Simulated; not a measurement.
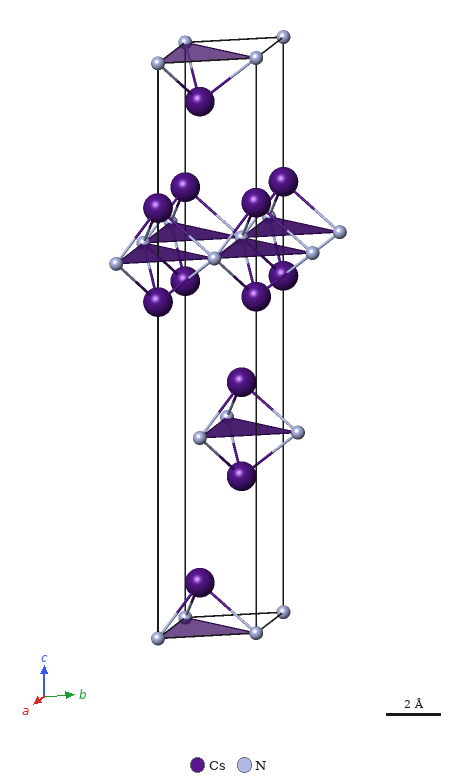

The input geometry (polyhedral view of the cell 3 times as large as that of the calculation, set on its symmetry axes, seen slightly off an axis; polyhedra are completed across the faces of the cell).

Cs2N: single-point calculation

- system: Cs2N (R3m, 3 atoms in the cell)
- method: DFT PBE, scalar-relativistic, plane waves, PAW, spin-polarised

The structure was made by swapping elements on the sites of another compound; it need not be a known phase. It belongs to a series of runs on one base structure; here: 3R molybdenite type (R3m, No. 160).

What the program printed:
```
basis.fft_grid_basis auto: the FFT boxes are laid along the combinations [[1, 0, -1], [0, 1, -1], [0, 0, 1]] of the cell's own vectors, 3.793, 3.793 and 7.662 Å long. The dense box has 27×27×54 points. Along the cell's own vectors, as sized, it would have 54×54×54, 4.00 times as many. Of the 6 symmetry operations that the crystal satisfies within crystal.symmetry.tolerance (time reversal apart; of a slab, those that keep its plane) the dense box along the cell's own vectors carries 6, and the one as laid loses 4 of those. basis.fft_grid_basis: typed keeps the cell's own vectors: state it where this run's energies or levels are differenced outside the engine with another run's, or held beside a run that keeps those vectors.
Engine: dft, aarch64-unknown-linux-gnu
Pseudopotentials: kind: paw
Pseudopotential: Cs, paw, valence charge 9, recommended cutoff 420 eV (normal), Cs.paw
Pseudopotential: N, paw, valence charge 5, recommended cutoff 420 eV (normal), N.paw
Functional definition: PBE
  parameter kappa = 0.804
  parameter beta = 0.06672455060314922
  exchange = pbe_x(kappa = kappa, mu = beta*pi^2/3)
  correlation = pbe_c(beta = beta)
Crystal: 3 atoms, lattice volume = 91.481 Å³
Basis set: ecut = 420 eV, 1777 PW (Γ), FFT grids on a1−a3, a2−a3, a3, exchange–correlation on 54×54×108 points (8 copies of the dense FFT grid, shifted against one another)
Bands: 16, of which v1, the nominal top of the filled ones, is band 12 counted from 1 (11 counted from 0)
Symmetry: 6 space group operations
Space group: R3m (ITA 160), of the structure as read, at distance tolerance 4.5e-5 Å
Magnetic group: BNS 160.65 (UNI 1295), of the structure as read, at distance tolerance 4.5e-5 Å
k-points: 32 of 216 (time reversal used)
Non-local potential: Cs, projectors of the file, l = 0: 3, l = 1: 2, l = 2: 2, l = 3: 2
Non-local potential: N, projectors of the file, l = 0: 2, l = 1: 2, l = 2: 1
PAW form: soft (Blöchl's): semilocal exchange-correlation on the pseudo side does not see the compensation charge
PAW one-centre angular grid: Cs, 194 points (default); XC on 64 Gauss nodes
PAW one-centre angular grid: N, 110 points (default); XC on 64 Gauss nodes
Initial density: superposition of atomic densities (chi_scale 0.1, normalization cell, long waves kept (reshape's long-wave potential 0.23 eV rms))
Starting moments: Σ|m| = 1 μB on 1 of 3 sites
Initial wavefunctions: pseudopotential atomic-orbital guess
Functional: x = pbe(κ = 0.804, μ = 0.2195149727645171), c = pbe(β = 0.06672455060314922)
SCF iter   1: F=—  HF=-11723.363112 eV  |F-HF|=—  |Δ(HF+E_count)|=         —  Δρ=2.84e-2 (↑2.32e-2 ↓2.84e-2)  dr2=4.76e0  dr2_m=3.33e-2  M=1.026 μB ∫|m|=1.279 μB  β_m=1.00  ethr=3.10e-3  ⟨swp⟩=8.0  Hψ=5953  notcnv=0
preconditioner: auto → Kerker (q_TF=auto, 2.167 Å⁻¹)  [metal: Δε(μ)=0.014 eV  Ē_g=9.566 eV  σ=0.100 eV  W_gap=0.08  n_scr=16 (ndim 8)  ℏωp=16.9 eV  f_vac=0.000  D(μ)=2.60/eV (n_scr^D=22)]
spin=Collinear: Kerker preconditioning applied to the charge; magnetization (m = ρ↑ − ρ↓) channel mixes plain (no charge-response kernel on spin).
SCF iter   2: F=—  HF=-11722.979357 eV  |F-HF|=—  |Δ(HF+E_count)|=   3.84e-1  Δρ=1.33e-2 (↑7.91e-3 ↓1.33e-2)  dr2=6.93e-1  dr2_m=1.24e-2  M=1.000 μB ∫|m|=1.269 μB  β_m=1.00  ethr=3.10e-3  ⟨swp⟩=2.1  Hψ=2209  notcnv=0
SCF iter   3: F=—  HF=-11722.936286 eV  |F-HF|=—  |Δ(HF+E_count)|=   4.31e-2  Δρ=7.22e-3 (↑5.90e-3 ↓7.22e-3)  dr2=2.71e-1  dr2_m=1.03e-3  M=1.000 μB ∫|m|=1.244 μB  β_m=1.00  ethr=3.01e-3  ⟨swp⟩=1.0  Hψ=1040  notcnv=0
SCF iter   4: F=—  HF=-11722.900460 eV  |F-HF|=—  |Δ(HF+E_count)|=   3.58e-2  Δρ=2.31e-3 (↑2.31e-3 ↓1.98e-3)  dr2=1.35e-2  dr2_m=1.91e-4  M=1.000 μB ∫|m|=1.207 μB  β_m=0.30  ethr=1.18e-3  ⟨swp⟩=3.0  Hψ=2131  notcnv=0
SCF iter   5: F=—  HF=-11722.905338 eV  |F-HF|=—  |Δ(HF+E_count)|=   4.88e-3  Δρ=1.57e-3 (↑1.57e-3 ↓1.28e-3)  dr2=6.80e-3  dr2_m=1.14e-4  M=1.000 μB ∫|m|=1.205 μB  β_m=0.30  ethr=5.85e-5  ⟨swp⟩=1.0  Hψ=1144  notcnv=0
SCF iter   6: F=—  HF=-11722.909523 eV  |F-HF|=—  |Δ(HF+E_count)|=   4.18e-3  Δρ=6.85e-4 (↑6.85e-4 ↓3.57e-4)  dr2=7.12e-4  dr2_m=1.12e-4  M=1.000 μB ∫|m|=1.195 μB  β_m=0.30  ethr=2.96e-5  ⟨swp⟩=2.5  Hψ=1764  notcnv=0
SCF iter   7: F=—  HF=-11722.910647 eV  |F-HF|=—  |Δ(HF+E_count)|=   1.12e-3  Δρ=4.64e-4 (↑3.51e-4 ↓4.64e-4)  dr2=1.88e-4  dr2_m=7.52e-5  M=1.000 μB ∫|m|=1.191 μB  β_m=0.30  ethr=3.09e-6  ⟨swp⟩=2.0  Hψ=1387  notcnv=0
SCF iter   8: F=—  HF=-11722.911384 eV  |F-HF|=—  |Δ(HF+E_count)|=   7.36e-4  Δρ=3.31e-4 (↑1.84e-4 ↓3.31e-4)  dr2=5.88e-5  dr2_m=5.05e-5  M=1.000 μB ∫|m|=1.189 μB  β_m=0.30  ethr=8.17e-7  ⟨swp⟩=2.0  Hψ=1652  notcnv=0
SCF iter   9: F=—  HF=-11722.911640 eV  |F-HF|=—  |Δ(HF+E_count)|=   2.57e-4  Δρ=2.16e-4 (↑1.98e-4 ↓2.16e-4)  dr2=8.94e-6  dr2_m=3.36e-5  M=1.000 μB ∫|m|=1.188 μB  β_m=0.30  ethr=2.56e-7  ⟨swp⟩=2.0  Hψ=1388  notcnv=0
SCF iter  10: F=—  HF=-11722.911775 eV  |F-HF|=—  |Δ(HF+E_count)|=   1.35e-4  Δρ=1.90e-4 (↑1.90e-4 ↓1.35e-4)  dr2=5.16e-6  dr2_m=2.18e-5  M=1.000 μB ∫|m|=1.187 μB  β_m=0.30  ethr=3.89e-8  ⟨swp⟩=2.0  Hψ=1706  notcnv=0
Mixer restart at iter 10: flushing history
spin-set hold released at iteration 10 (site moments contracting): the magnetisation degrees of freedom join the quasi-Newton model from the next iteration; the mixer history was flushed
SCF iter  11: F=—  HF=-11722.911846 eV  |F-HF|=—  |Δ(HF+E_count)|=   7.03e-5  Δρ=1.35e-4 (↑1.35e-4 ↓1.31e-4)  dr2=7.41e-7  dr2_m=1.47e-5  M=1.000 μB ∫|m|=1.186 μB  β_m=0.65  ethr=2.25e-8  ⟨swp⟩=2.0  Hψ=1377  notcnv=0
SCF iter  12: F=—  HF=-11722.911928 eV  |F-HF|=—  |Δ(HF+E_count)|=   8.23e-5  Δρ=7.48e-5 (↑7.48e-5 ↓2.88e-5)  dr2=3.48e-6  dr2_m=1.93e-6  M=1.000 μB ∫|m|=1.183 μB  β_m=0.65  ethr=3.22e-9  ⟨swp⟩=3.1  Hψ=1947  notcnv=0
SCF iter  13: F=—  HF=-11722.911930 eV  |F-HF|=—  |Δ(HF+E_count)|=   2.13e-6  Δρ=2.87e-5 (↑1.67e-5 ↓2.87e-5)  dr2=1.88e-6  dr2_m=3.97e-7  M=1.000 μB ∫|m|=1.182 μB  β_m=0.83  ethr=3.22e-9  ⟨swp⟩=2.3  Hψ=1662  notcnv=0
SCF iter  14: F=—  HF=-11722.911930 eV  |F-HF|=—  |Δ(HF+E_count)|=   5.31e-7  Δρ=1.01e-5 (↑3.80e-6 ↓1.01e-5)  dr2=7.28e-7  dr2_m=1.52e-8  M=1.000 μB ∫|m|=1.182 μB  β_m=0.91  ethr=3.22e-9  ⟨swp⟩=2.0  Hψ=1632  notcnv=0
SCF iter  15: F=-11722.911930 eV  HF=-11722.911930 eV  |F-HF|=4.80e-8  |Δ(HF+E_count)|=   1.51e-8  Δρ=2.46e-6 (↑2.46e-6 ↓1.96e-6)  dr2=7.11e-8  dr2_m=2.45e-10  M=1.000 μB ∫|m|=1.182 μB  ethr=4.35e-10  ⟨swp⟩=3.0  Hψ=3735  notcnv=0
SCF 1 converged in 15 iterations: F = -11722.911930 eV  dr2 = 7.11e-8
  greatest PAW one-centre occupation: 0.929 electrons in one spin orbital (limit 2), on the Cs atom at site 0 (counted from 0), in its partial waves of l = 0
```

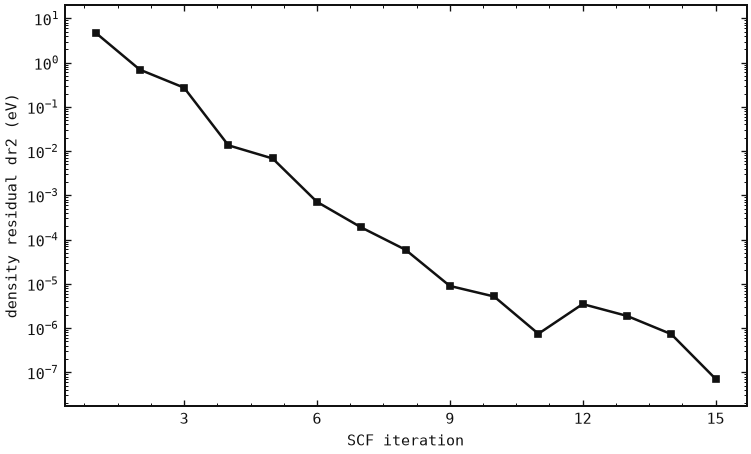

Convergence of the self-consistent field: density residual dr2 against the SCF iteration. The residual comes down, with one marked jump up, by a factor of about 5, at step 12.

```
SCF converged after 15 iterations
Magnetization: 1.0000 μB (12.0000 up, 11.0000 down)
Absolute magnetization: 1.1810 μB (∫|ρ↑−ρ↓|, with the PAW one-centre terms)
Spin contamination: 0.0416 ħ² per cell (⟨S²⟩ above its minimum at these occupations)
Per-site moments (μB) at R_I (Å): [(0.013900213559397977, 1.1694162451352579), (0.013765597153259413, 1.1696086293952104), (0.9825970932813216, 1.1694162451352579)]
Free energy (F): -11722.911930 eV
Harris-Foulkes:  -11722.911930 eV  (|F-HF|=4.80e-8)
Internal energy: -11722.905178 eV  (E = F + TS)
E sigma→0 (E₀):  -11722.908554 eV
Entropy (-TS):   -0.006752 eV (-2.251 meV/atom)
Fermi energy:    7.908932 eV
--- Per-component energies (eV) ---
  E_band       = -44.994647
  E_kinetic    = 415.346445
  E_local      = -691.135774  (includes V_loc(G=0)·N_el)
  E_nonlocal   = 107.823050
  E_hartree    = 257.043761
  E_xc         = -410.148537
  E_vxc        = -331.410760  (∫ρ·V_xc dr)
  E_paw        = -10260.048205  (= ΣΔE_a)
  E_vpaw       = -59.699629  (= ΣTr[D̂ρ^β])
  E_aug_tail   = 0.000084  (compensation charges beyond the density's cutoff)
  E_ewald      = -1141.786002
  E_smearing   = -0.006752  (= −TS)
  E_closure    = 0.000000  (closes the sum)
  Σ components = -11722.911930   (vs F -11722.911930, Δ=0.00e0)
--- Forces (eV/Å), atoms counted from 1 ---
  atom   1  Cs     0.00000000    -0.00000000     0.08929273
  atom   2  Cs     0.00000000     0.00000000    -0.09083988
  atom   3  N      0.00000000    -0.00000000     0.00153936
  max |Σ_I F_I| component: 7.78e-6 eV/Å
--- Stress (GPa, compression-positive) ---
        5.115339       0.000000      -0.000000
        0.000000       5.115339       0.000000
        0.000000       0.000000       2.343817
  P = ⅓ Tr σ = 4.1915 GPa (41.915 kbar)
--- Band table (eV; the first three rows and the last of 64) ---
  k-point 0 ↑: bands = ["-14.7032", "-14.4676", "-5.1959", "-1.1577", "-0.7853", "-0.3406", "-0.3406", "-0.2345", "-0.2345", "6.6800", "6.6800", "6.9038", "8.5797", "10.4916", "10.8658", "12.7513"]
  k-point 1 ↑: bands = ["-14.6102", "-14.3926", "-5.1223", "-1.6302", "-0.9231", "-0.6683", "-0.4867", "-0.4406", "-0.3720", "6.3859", "6.7088", "7.1125", "9.1732", "10.9163", "11.0674", "11.8518"]
  k-point 2 ↑: bands = ["-14.4123", "-14.2363", "-5.0606", "-2.1449", "-1.9063", "-0.9349", "-0.7528", "-0.6316", "-0.5915", "6.1863", "6.7164", "6.9898", "9.5779", "10.4912", "10.8018", "11.5869"]
  k-point 31 ↓: bands = ["-14.6164", "-14.5362", "-4.0492", "-1.5620", "-0.3671", "-0.3671", "-0.1830", "-0.1830", "-0.1365", "6.8967", "8.1946", "8.1946", "9.6887", "9.7377", "12.1266", "12.9293"]
--- Löwdin populations: 3 sites ---
  site symbol       q [e]    m [muB]
     0     Cs      8.1516    -0.0179
     1     Cs      8.1484    -0.0153
     2      N      6.1892     1.0967
  spilling = 0.022214 (of n_electrons = 23.000000)
```

File populations.tsv:
```
# site	symbol	l	j	q_up	q_dn
# orbitals = lowdin
# n_electrons = 23.000000
# spilling = 0.022214
0	Cs	0_5S	-	0.936487	0.938036
0	Cs	0_6S	-	0.186667	0.215275
0	Cs	1_5P	-	2.943655	2.931433
1	Cs	0_5S	-	0.936585	0.938107
1	Cs	0_6S	-	0.186063	0.212044
1	Cs	1_5P	-	2.943876	2.931704
2	N	0_2S	-	0.940709	0.933313
2	N	1_2P	-	2.702218	1.612919
```

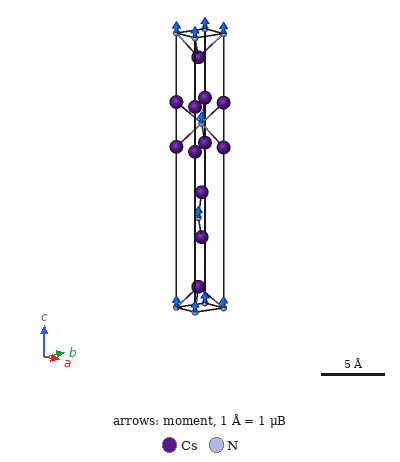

Magnetic moments of the sites as blue arrows (ball-and-stick view of the cell 3 times as large as that of the calculation, set on its symmetry axes, seen slightly off an axis); small moments hardly show. The run is collinear, so the axis drawn is arbitrary. Site moments: N3 (0.98 μB). They are counted near the atoms and needn't add up to the moment of the cell. Atoms are counted from 1 in the order of the input.

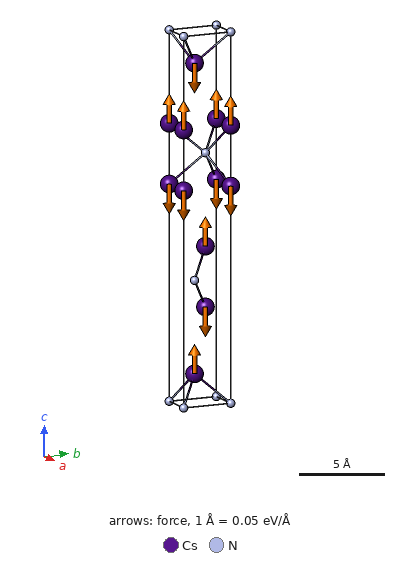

Forces on the atoms as orange arrows (ball-and-stick view of the cell 3 times as large as that of the calculation, set on its symmetry axes, seen slightly off an axis); the smallest are left out. The largest act on Cs1, Cs2 (0.09 eV/Å). Atoms are counted from 1 in the order of the input and aren't labelled in the picture. The geometry is not a stationary point of this energy.

This output came from the following input.

Input file:
```yaml
crystal:
  lattice:
    - [1.8964454675, 1.0949133011, 7.3427497974]
    - [-1.8964454675, 1.0949133011, 7.3427497974]
    - [0.0, -2.1898266023, 7.3427497974]
  atoms:
    - { symbol: Cs, position: [0.7484, 0.7484, 0.7484] }
    - { symbol: Cs, position: [0.5849, 0.5849, 0.5849] }
    - { symbol: "N", position: [0.0, 0.0, 0.0], spin: 1.0 }
basis:
  ecutwfc: 420
kpoints:
  mp_grid: { grid: [6, 6, 6] }
hamiltonian:
  xc: pbe
scf:
  occupations: { method: gaussian, width: 0.1 }
  lower_state_search: "off"
output:
  forces: true
  stress: true
  eigenvalues: true
  populations: true
magnetization:
  spin_polarized: true
```

Launched with:
```bash
dft run input.yaml --threads 1 --pin off --max-ram 2560MiB --backend cpu --events-out ev --progress --plain --runs-dir out
```

Results in brief:

```tsv
quantity	value
outcome	converged
space group (tolerance 0.01 Å)	R3m (160)
electrons treated	23
free energy	−11722.9119 eV
Fermi energy	7.909 eV
gap on the k-point mesh	none (metallic)
net moment of the cell	1.00 μB
integrated absolute moment	1.18 μB
pressure	4.19 GPa
largest force (length of the vector)	0.091 eV/Å
hardware	1 thread of Arm Neoverse V1, 24 GiB of memory available, shared host
wall time	17 s
peak memory	0.35 GiB
```
